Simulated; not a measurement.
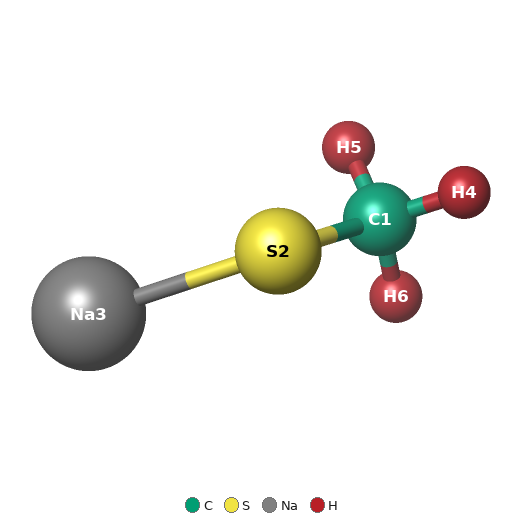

Atoms carry their numbers in the input. Computed geometry: PBE0-D4/def2-TZVP optimisation. No frequency run is at hand to confirm it as a minimum.

**Describe the coordination of atom 1.**

C1 has 4 neighbours (S2 at 1.82, H4 at 1.09, H5 at 1.09, H6 at 1.09 Å); the arrangement is tetrahedral.

**What is the geometry at S2?**

S2 has 2 neighbours (C1 at 1.82, Na3 at 2.48 Å); the arrangement is bent.

Run time: the PBE0-D4/def2-TZVP relaxation behind this (6 atoms in its input) took 10 s of wall time on 2 threads of AMD EPYC 7B13. The host was shared, so the time is rough. The program was a development build.
